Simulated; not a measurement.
# Pulling apart: O, between Co atomic chains, part 4 of 5

Wanted: the geometry, energy and conductance at each step of a pull.

DFT PBE, plane waves, PAW; relaxation of a junction, electrodes held but for their tips (the session's first sound run).

So far. Step 7 (Transmission between the leads, displacement 0.6 Å): The transmission at the computed energy nearest the Fermi level is 0.265 and 0.518 for spin up and down, with 1 spin-up and 4 spin-down channels open in the lead. The lead's Hamiltonian steps by 45.3 meV, which the program calls too much for a lead. Step 8 (Relaxing the junction, displacement 0.9 Å): The largest force component on a free atom ends at 0.003 eV/Å, under the limit of 0.07.

In doubt: warnings of the run leave room for a lower electronic state, so energies may not be the lowest and differences between runs may mislead.

### 9. Transmission between the leads, displacement 0.9 Å

This step: DFT PBE, plane waves, PAW; transmission of a junction between electrodes.

The transmission is computed for this geometry in the same way.

Input file input.yaml:

```yaml
crystal:
  lattice:
    - [7.0, 0.0, 0.0]
    - [0.0, 7.0, 0.0]
    - [0.0, 0.0, 28.198]
  atoms:
    - { symbol: Co, position: [0.5, 0.5, 0.0], spin: 2.04 }
    - { symbol: Co, position: [0.5, 0.5, 0.076246542], spin: 2.02 }
    - { symbol: Co, position: [0.5, 0.5, 0.152493085], spin: 2.07 }
    - { symbol: Co, position: [0.5, 0.5, 0.228739627], spin: 2.06 }
    - { symbol: Co, position: [0.5, 0.5, 0.3213166665], spin: 2.13 }
    - { symbol: Co, position: [0.5, 0.5, 0.3987798642], spin: 2.08 }
    - { symbol: O, position: [0.5, 0.5, 0.4618153464], spin: 0.28 }
    - { symbol: Co, position: [0.5, 0.5, 0.5248573876], spin: 2.08 }
    - { symbol: Co, position: [0.5, 0.5, 0.602341156], spin: 2.13 }
    - { symbol: Co, position: [0.5, 0.5, 0.69501383], spin: 2.06 }
    - { symbol: Co, position: [0.5, 0.5, 0.771260374], spin: 2.07 }
    - { symbol: Co, position: [0.5, 0.5, 0.847506915], spin: 2.02 }
    - { symbol: Co, position: [0.5, 0.5, 0.923753458], spin: 2.04 }
magnetization:
  spin_polarized: true
kpoints:
  mp_grid: { grid: [1, 1, 4] }
scf:
  occupations: { method: fermi_dirac, width: 0.05 }
hamiltonian:
  xc: pbe
output:
  transmission:
    leads: [[12, 0]]
    e_range: [-0.5, 0.5]
    de: 0.05
    kmesh: [1, 1]
    reduced_basis: true
  write_potential: true
  write_density: true
  volumetric_format: npy
basis:
  ecutwfc: "340 eV"
```

Launch:

```console
$ dft run input.yaml --threads 8 --pin off --max-ram 16384MiB --backend cpu --events-out ev --progress --plain --runs-dir out
```

Numbers of over 12 decimals in the logs are rounded to 6 here.

What it wrote:

```text
[...]
Crystal: 13 atoms, lattice volume = 1381.702 Å³
Basis set: ecut = 340 eV, 19729 PW (Γ)
Bands: 142, of which v1, the nominal top of the filled ones, is band 105 counted from 1 (104 counted from 0)
Symmetry: 8 space group operations
[...]
k-points: 3 of 4 (time reversal used)
[...]
k-point 2 ↓: bands = [... 101 lower, -1.6897, -1.6773, -1.6699, -1.6470, -1.6467, -1.6181, -1.6167, -1.5723, ... 33 higher]
--- Transmission ---
  basis      : 349 plane waves across, 32 finite elements along
  points     : 1, standing for a mesh of 1 x 1
[...]
channels       : 1.000000e0 up, 4.000000e0 down
[...]
junction   : crystal 0 to crystal 0, -0.38 to 25.67 Å
    transmission   : 2.370607e-1 up, 3.295837e-1 down
[...]
[key lines of the parts left out:]
SCF converged after 3 iterations
Magnetization: 27.9769 μB (118.9885 up, 91.0115 down)
Free energy (F): -62043.492269 eV
Fermi energy:    -2.296114 eV
```

Run time: 8.8 min. Hardware: 8 threads of Arm Neoverse V2, shared host; peak memory 3.8 GiB.

Table of transmission by energy, zero at the Fermi level:

| energy (eV) | spin up | spin down |
| --- | --- | --- |
| -0.500 | 0.318 | 0.693 |
| -0.450 | 0.303 | 1.01 |
| -0.400 | 0.290 | 0.854 |
| -0.350 | 0.280 | 0.381 |
| -0.300 | 0.271 | 0.284 |
| -0.250 | 0.263 | 0.259 |
| -0.200 | 0.256 | 0.256 |
| -0.150 | 0.251 | 0.263 |
| -0.100 | 0.246 | 0.277 |
| -0.050 | 0.241 | 0.299 |
| 0.000 | 0.237 | 0.330 |
| 0.050 | 0.233 | 0.373 |
| 0.100 | 0.230 | 0.434 |
| 0.150 | 0.227 | 0.525 |
| 0.200 | 0.224 | 0.662 |
| 0.250 | 0.221 | 0.878 |
| 0.300 | 0.219 | 1.22 |
| 0.350 | 0.216 | 1.73 |
| 0.400 | 0.214 | 2.31 |
| 0.450 | 0.212 | 2.63 |
| 0.500 | 0.209 | 2.59 |

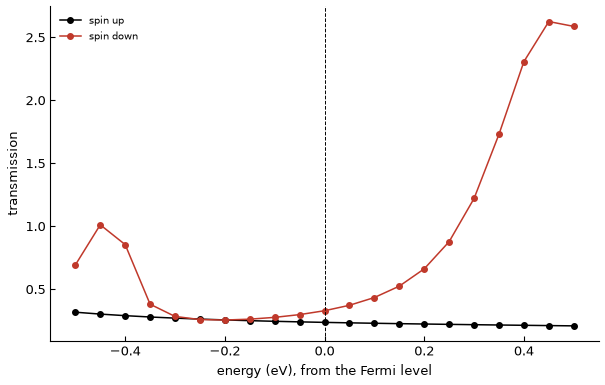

Transmission, plotted against energy.

The transmission at the computed energy nearest the Fermi level is 0.237 and 0.330 for spin up and down, with 1 spin-up and 4 spin-down channels open in the lead. The lead's Hamiltonian steps by 44.8 meV, which the program calls too much for a lead.

### 10. Relaxation of the scattering region, displacement 1.2 Å

This step: DFT PBE, plane waves, PAW; relaxation of a junction, electrodes held but for their tips.

The electrodes are moved to a displacement of 1.2 Å, starting from the last relaxed geometry, with the added length put in thirds behind each tip atom and into one gap between the tips; the free atoms then relax.

The cell differs from the one that the last finished run ended in (c 28.198 → 28.498 Å).

Input file input.yaml:

```yaml
crystal:
  lattice:
    - [7.0, 0.0, 0.0]
    - [0.0, 7.0, 0.0]
    - [0.0, 0.0, 28.498]
  atoms:
    - { symbol: Co, position: [0.5, 0.5, 0.0], spin: 2.04 }
    - { symbol: Co, position: [0.5, 0.5, 0.07544389], spin: 2.01 }
    - { symbol: Co, position: [0.5, 0.5, 0.150887782], spin: 2.07 }
    - { symbol: Co, position: [0.5, 0.5, 0.226331672], spin: 2.07 }
    - { symbol: Co, position: [0.5, 0.5, 0.317934148], spin: 2.13 }
    - { symbol: Co, position: [0.5, 0.5, 0.398090905], spin: 2.08 }
    - { symbol: O, position: [0.5, 0.5, 0.460462809], spin: 0.28 }
    - { symbol: Co, position: [0.5, 0.5, 0.526350222], spin: 2.08 }
    - { symbol: Co, position: [0.5, 0.5, 0.606527332], spin: 2.13 }
    - { symbol: Co, position: [0.5, 0.5, 0.698224436], spin: 2.07 }
    - { symbol: Co, position: [0.5, 0.5, 0.773668329], spin: 2.07 }
    - { symbol: Co, position: [0.5, 0.5, 0.849112218], spin: 2.01 }
    - { symbol: Co, position: [0.5, 0.5, 0.92455611], spin: 2.04 }
magnetization:
  spin_polarized: true
kpoints:
  mp_grid: { grid: [1, 1, 1] }
scf:
  occupations: { method: fermi_dirac, width: 0.1 }
hamiltonian:
  xc: pbe
relax:
  constraints: [{ sites: [0, 1, 2, 3, 9, 10, 11, 12] }]
  f_tol: 0.07
  max_steps: 30
basis:
  ecutwfc: "340 eV"
```

What it wrote:

```text
[...]
Crystal: 13 atoms, lattice volume = 1396.402 Å³
Basis set: ecut = 340 eV, 19897 PW (Γ), exchange–correlation on 90×90×360 points (8 copies of the dense FFT grid, shifted against one another)
Bands: 142, of which v1, the nominal top of the filled ones, is band 105 counted from 1 (104 counted from 0)
Symmetry: 8 space group operations
[...]
- { symbol: Co, position: [0.500000, 0.500000, 0.399262] }
    - { symbol: O, position: [0.500000, 0.500000, 0.461755] }
    - { symbol: Co, position: [0.500000, 0.500000, 0.524273] }
    - { symbol: Co, position: [0.500000, 0.500000, 0.600678] }
    - { symbol: Co, position: [0.500000, 0.500000, 0.698224] }
    - { symbol: Co, position: [0.500000, 0.500000, 0.773668] }
    - { symbol: Co, position: [0.500000, 0.500000, 0.849112218] }
    - { symbol: Co, position: [0.500000, 0.500000, 0.924556] }
[key lines of the parts left out:]
SCF converged after 10 iterations
Magnetization: 27.9727 μB (118.9863 up, 91.0137 down)
Free energy (F): -62043.315274 eV
Fermi energy:    -2.309919 eV
```

It took 26 s on 8 threads; peak memory 1.3 GiB; 3.1 min of CPU time.

The largest force component on a free atom ends at 0.009 eV/Å, under the limit of 0.07. The apex atoms end 3.56 Å apart, and their nearest bridge atoms lie at 1.78 Å (Co–O) and 1.78 Å (Co–O).

### 11. The open system, displacement 1.2 Å

This step: DFT PBE, plane waves, PAW; transmission of a junction between electrodes.

The transmission is computed for this geometry in the same way.

Input file input.yaml:

```yaml
crystal:
  lattice:
    - [7.0, 0.0, 0.0]
    - [0.0, 7.0, 0.0]
    - [0.0, 0.0, 28.498]
  atoms:
    - { symbol: Co, position: [0.5, 0.5, 0.0], spin: 2.04 }
    - { symbol: Co, position: [0.5, 0.5, 0.07544389], spin: 2.01 }
    - { symbol: Co, position: [0.5, 0.5, 0.150887782], spin: 2.07 }
    - { symbol: Co, position: [0.5, 0.5, 0.226331672], spin: 2.07 }
    - { symbol: Co, position: [0.5, 0.5, 0.3228313986], spin: 2.13 }
    - { symbol: Co, position: [0.5, 0.5, 0.3992620805], spin: 2.09 }
    - { symbol: O, position: [0.5, 0.5, 0.4617548306], spin: 0.28 }
    - { symbol: Co, position: [0.5, 0.5, 0.5242728797], spin: 2.09 }
    - { symbol: Co, position: [0.5, 0.5, 0.6006777141], spin: 2.13 }
    - { symbol: Co, position: [0.5, 0.5, 0.698224436], spin: 2.07 }
    - { symbol: Co, position: [0.5, 0.5, 0.773668329], spin: 2.07 }
    - { symbol: Co, position: [0.5, 0.5, 0.849112218], spin: 2.01 }
    - { symbol: Co, position: [0.5, 0.5, 0.92455611], spin: 2.04 }
magnetization:
  spin_polarized: true
kpoints:
  mp_grid: { grid: [1, 1, 4] }
scf:
  occupations: { method: fermi_dirac, width: 0.05 }
hamiltonian:
  xc: pbe
output:
  transmission:
    leads: [[12, 0]]
    e_range: [-0.5, 0.5]
    de: 0.05
    kmesh: [1, 1]
    reduced_basis: true
  write_potential: true
  write_density: true
  volumetric_format: npy
basis:
  ecutwfc: "340 eV"
```

What it wrote:

```text
[...]
Crystal: 13 atoms, lattice volume = 1396.402 Å³
Basis set: ecut = 340 eV, 19897 PW (Γ)
Bands: 142, of which v1, the nominal top of the filled ones, is band 105 counted from 1 (104 counted from 0)
Symmetry: 8 space group operations
[...]
k-points: 3 of 4 (time reversal used)
[...]
k-point 2 ↓: bands = [... 101 lower, -1.7423, -1.6949, -1.6894, -1.6714, -1.6688, -1.6448, -1.6423, -1.5837, ... 33 higher]
--- Transmission ---
  basis      : 349 plane waves across, 33 finite elements along
  points     : 1, standing for a mesh of 1 x 1
[...]
channels       : 1.000000e0 up, 4.000000e0 down
[...]
junction   : crystal 0 to crystal 0, -0.38 to 25.97 Å
    transmission   : 1.962786e-1 up, 1.328329e-1 down
[...]
[key lines of the parts left out:]
SCF converged after 3 iterations
Magnetization: 27.9893 μB (118.9946 up, 91.0054 down)
Free energy (F): -62043.340709 eV
Fermi energy:    -2.307007 eV
```

Elapsed: 10 min, on 8 threads; peak memory 3.7 GiB.

The transmission at the computed energy nearest the Fermi level is 0.196 and 0.133 for spin up and down, with 1 spin-up and 4 spin-down channels open in the lead. The lead's Hamiltonian steps by 47.6 meV, which the program calls too much for a lead.

### 12. Relaxation of the scattering region, displacement 1.6 Å

This step: DFT PBE, plane waves, PAW; relaxation of a junction, electrodes held but for their tips.

The electrodes are moved to a displacement of 1.6 Å, starting from the last relaxed geometry, with the added length put in thirds behind each tip atom and into one gap between the tips; the free atoms then relax.

The cell differs from the one that the last finished run ended in (c 28.498 → 28.898 Å).

Input file input.yaml:

```yaml
crystal:
  lattice:
    - [7.0, 0.0, 0.0]
    - [0.0, 7.0, 0.0]
    - [0.0, 0.0, 28.898]
  atoms:
    - { symbol: Co, position: [0.5, 0.5, 0.0], spin: 2.04 }
    - { symbol: Co, position: [0.5, 0.5, 0.074399612], spin: 2.01 }
    - { symbol: Co, position: [0.5, 0.5, 0.148799225], spin: 2.08 }
    - { symbol: Co, position: [0.5, 0.5, 0.223198837], spin: 2.08 }
    - { symbol: Co, position: [0.5, 0.5, 0.318362835], spin: 2.13 }
    - { symbol: Co, position: [0.5, 0.5, 0.398349509], spin: 2.09 }
    - { symbol: O, position: [0.5, 0.5, 0.459977247], spin: 0.28 }
    - { symbol: Co, position: [0.5, 0.5, 0.526243864], spin: 2.09 }
    - { symbol: Co, position: [0.5, 0.5, 0.606205049], spin: 2.13 }
    - { symbol: Co, position: [0.5, 0.5, 0.702401549], spin: 2.08 }
    - { symbol: Co, position: [0.5, 0.5, 0.776801164], spin: 2.08 }
    - { symbol: Co, position: [0.5, 0.5, 0.851200775], spin: 2.01 }
    - { symbol: Co, position: [0.5, 0.5, 0.925600388], spin: 2.04 }
magnetization:
  spin_polarized: true
kpoints:
  mp_grid: { grid: [1, 1, 1] }
scf:
  occupations: { method: fermi_dirac, width: 0.1 }
hamiltonian:
  xc: pbe
relax:
  constraints: [{ sites: [0, 1, 2, 3, 9, 10, 11, 12] }]
  f_tol: 0.07
  max_steps: 30
basis:
  ecutwfc: "340 eV"
```

What it wrote:

```text
[...]
Crystal: 13 atoms, lattice volume = 1416.002 Å³
Basis set: ecut = 340 eV, 20195 PW (Γ), exchange–correlation on 90×90×360 points (8 copies of the dense FFT grid, shifted against one another)
Bands: 142, of which v1, the nominal top of the filled ones, is band 105 counted from 1 (104 counted from 0)
Symmetry: 8 space group operations
[...]
- { symbol: Co, position: [0.5, 0.5, 0.326513] }
    - { symbol: Co, position: [0.5, 0.5, 0.399985] }
    - { symbol: O, position: [0.5, 0.5, 0.461699] }
    - { symbol: Co, position: [0.5, 0.5, 0.523382] }
    - { symbol: Co, position: [0.5, 0.5, 0.598331] }
    - { symbol: Co, position: [0.5, 0.5, 0.702401549] }
    - { symbol: Co, position: [0.5, 0.5, 0.776801164] }
    - { symbol: Co, position: [0.5, 0.5, 0.851200775] }
    - { symbol: Co, position: [0.5, 0.5, 0.925600388] }
[key lines of the parts left out:]
SCF converged after 15 iterations
Magnetization: 27.9784 μB (118.9892 up, 91.0108 down)
Free energy (F): -62043.172938 eV
Fermi energy:    -2.329427 eV
```

Wall time 29 s (8 threads); peak memory 1.4 GiB; 3.5 min of CPU time.

The largest force component on a free atom ends at 0.042 eV/Å, under the limit of 0.07. The apex atoms end 3.57 Å apart, and their nearest bridge atoms lie at 1.78 Å (Co–O) and 1.78 Å (Co–O).

### 13. Transmission between the leads, displacement 1.6 Å

This step: DFT PBE, plane waves, PAW; transmission of a junction between electrodes.

The transmission is computed for this geometry in the same way.

Input file input.yaml:

```yaml
crystal:
  lattice:
    - [7.0, 0.0, 0.0]
    - [0.0, 7.0, 0.0]
    - [0.0, 0.0, 28.898]
  atoms:
    - { symbol: Co, position: [0.5, 0.5, 0.0], spin: 2.04 }
    - { symbol: Co, position: [0.5, 0.5, 0.074399612], spin: 2.01 }
    - { symbol: Co, position: [0.5, 0.5, 0.148799225], spin: 2.08 }
    - { symbol: Co, position: [0.5, 0.5, 0.223198837], spin: 2.08 }
    - { symbol: Co, position: [0.5, 0.5, 0.3265134962], spin: 2.13 }
    - { symbol: Co, position: [0.5, 0.5, 0.3999847092], spin: 2.1 }
    - { symbol: O, position: [0.5, 0.5, 0.4616994948], spin: 0.27 }
    - { symbol: Co, position: [0.5, 0.5, 0.5233822952], spin: 2.1 }
    - { symbol: Co, position: [0.5, 0.5, 0.5983311592], spin: 2.14 }
    - { symbol: Co, position: [0.5, 0.5, 0.702401549], spin: 2.08 }
    - { symbol: Co, position: [0.5, 0.5, 0.776801164], spin: 2.08 }
    - { symbol: Co, position: [0.5, 0.5, 0.851200775], spin: 2.01 }
    - { symbol: Co, position: [0.5, 0.5, 0.925600388], spin: 2.04 }
magnetization:
  spin_polarized: true
kpoints:
  mp_grid: { grid: [1, 1, 4] }
scf:
  occupations: { method: fermi_dirac, width: 0.05 }
hamiltonian:
  xc: pbe
output:
  transmission:
    leads: [[12, 0]]
    e_range: [-0.5, 0.5]
    de: 0.05
    kmesh: [1, 1]
    reduced_basis: true
  write_potential: true
  write_density: true
  volumetric_format: npy
basis:
  ecutwfc: "340 eV"
```

What it wrote:

```text
[...]
Crystal: 13 atoms, lattice volume = 1416.002 Å³
Basis set: ecut = 340 eV, 20195 PW (Γ)
Bands: 142, of which v1, the nominal top of the filled ones, is band 105 counted from 1 (104 counted from 0)
Symmetry: 8 space group operations
[...]
k-points: 3 of 4 (time reversal used)
[...]
k-point 2 ↓: bands = [... 101 lower, -1.7865, -1.7227, -1.7166, -1.7044, -1.6950, -1.6857, -1.6735, -1.5974, ... 33 higher]
--- Transmission ---
  basis      : 349 plane waves across, 33 finite elements along
  points     : 1, standing for a mesh of 1 x 1
[...]
channels       : 1.000000e0 up, 4.000000e0 down
[...]
junction   : crystal 0 to crystal 0, -0.38 to 26.37 Å
    transmission   : 1.331928e-1 up, 3.826488e-2 down
[...]
[key lines of the parts left out:]
SCF converged after 3 iterations
Magnetization: 27.9961 μB (118.9981 up, 91.0019 down)
Free energy (F): -62043.141612 eV
Fermi energy:    -2.321174 eV
```

Wall time 13 min (8 threads); peak memory 3.8 GiB; 1.7 h of CPU time.

The transmission at the computed energy nearest the Fermi level is 0.133 and 0.0383 for spin up and down, with 1 spin-up and 4 spin-down channels open in the lead. The lead's Hamiltonian steps by 50.3 meV, which the program calls too much for a lead.

### 14. Relaxing the junction, displacement 2.1 Å

This step: DFT PBE, plane waves, PAW; relaxation of a junction, electrodes held but for their tips.

The electrodes are moved to a displacement of 2.1 Å, starting from the last relaxed geometry, with the added length put in thirds behind each tip atom and into one gap between the tips; the free atoms then relax.

The cell differs from the one that the last finished run ended in (c 28.898 → 29.398 Å).

Input file input.yaml:

```yaml
crystal:
  lattice:
    - [7.0, 0.0, 0.0]
    - [0.0, 7.0, 0.0]
    - [0.0, 0.0, 29.398]
  atoms:
    - { symbol: Co, position: [0.5, 0.5, 0.0], spin: 2.04 }
    - { symbol: Co, position: [0.5, 0.5, 0.073134226], spin: 2.0 }
    - { symbol: Co, position: [0.5, 0.5, 0.146268454], spin: 2.08 }
    - { symbol: Co, position: [0.5, 0.5, 0.21940268], spin: 2.09 }
    - { symbol: Co, position: [0.5, 0.5, 0.320960168], spin: 2.13 }
    - { symbol: Co, position: [0.5, 0.5, 0.398851105], spin: 2.1 }
    - { symbol: O, position: [0.5, 0.5, 0.459516248], spin: 0.27 }
    - { symbol: Co, position: [0.5, 0.5, 0.52581927], spin: 2.1 }
    - { symbol: Co, position: [0.5, 0.5, 0.605162727], spin: 2.14 }
    - { symbol: Co, position: [0.5, 0.5, 0.707463091], spin: 2.09 }
    - { symbol: Co, position: [0.5, 0.5, 0.780597321], spin: 2.08 }
    - { symbol: Co, position: [0.5, 0.5, 0.853731546], spin: 2.01 }
    - { symbol: Co, position: [0.5, 0.5, 0.926865774], spin: 2.04 }
magnetization:
  spin_polarized: true
kpoints:
  mp_grid: { grid: [1, 1, 1] }
scf:
  occupations: { method: fermi_dirac, width: 0.1 }
hamiltonian:
  xc: pbe
relax:
  constraints: [{ sites: [0, 1, 2, 3, 9, 10, 11, 12] }]
  f_tol: 0.07
  max_steps: 30
basis:
  ecutwfc: "340 eV"
```

What it wrote:

```text
[...]
Crystal: 13 atoms, lattice volume = 1440.502 Å³
Basis set: ecut = 340 eV, 20573 PW (Γ), exchange–correlation on 90×90×360 points (8 copies of the dense FFT grid, shifted against one another)
Bands: 142, of which v1, the nominal top of the filled ones, is band 105 counted from 1 (104 counted from 0)
Symmetry: 8 space group operations
[...]
- { symbol: Co, position: [0.5, 0.5, 0.302856] }
    - { symbol: Co, position: [0.5, 0.5, 0.375184] }
    - { symbol: O, position: [0.5, 0.5, 0.435207] }
    - { symbol: Co, position: [0.5, 0.5, 0.495431] }
    - { symbol: Co, position: [0.5, 0.5, 0.567196] }
    - { symbol: Co, position: [0.5, 0.5, 0.707463] }
    - { symbol: Co, position: [0.5, 0.5, 0.780597] }
    - { symbol: Co, position: [0.5, 0.5, 0.853732] }
    - { symbol: Co, position: [0.5, 0.5, 0.926866] }
[key lines of the parts left out:]
SCF converged after 9 iterations
Magnetization: 27.9568 μB (118.9784 up, 91.0216 down)
Free energy (F): -62043.068648 eV
Fermi energy:    -2.347392 eV
```

Wall time 54 s (8 threads); peak memory 1.3 GiB.

The largest force component on a free atom ends at 0.040 eV/Å, under the limit of 0.07. The apex atoms end 3.54 Å apart, and their nearest bridge atoms lie at 1.76 Å (Co–O) and 1.77 Å (Co–O).

### 15. Comparing the runs

Times are for 8 threads of Arm Neoverse V2, shared host. Results by setting:

| no. | displacement (Å) | energy at zero smearing less the lowest (eV) | time | memory (GiB) |
| --- | --- | --- | --- | --- |
| 1 | 0 | 0.005812 | 20 s | 1.2 |
| 2 | 0.3 | 0 | 13 s | 1.3 |
| 3 | 0.6 | 0.001733 | 20 s | 1.3 |
| 4 | 0.9 | 0.2740 | 22 s | 1.3 |
| 5 | 1.2 | 0.4446 | 26 s | 1.3 |
| 6 | 1.6 | 0.5639 | 29 s | 1.4 |
| 7 | 2.1 | 0.6828 | 54 s | 1.3 |

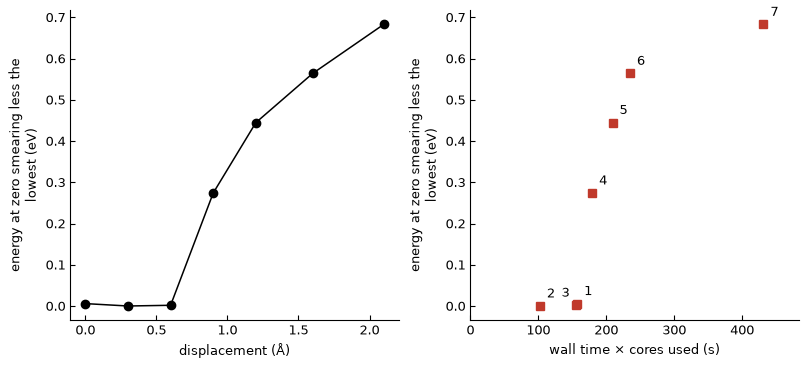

The series as plots; the last panel sets the first result against cost, with the runs numbered as in the table.

[end of part 4 of 5]

[Logs are printed without paths, hosts, clocks, repeated set-up lines and the standing remarks that a program may print on its own settings, such as how far it seeks lower states.]

[Hosts, paths, dates, database ids (printed as entryN), source tags and the programs' standing remarks are cut or masked in the printed files.]
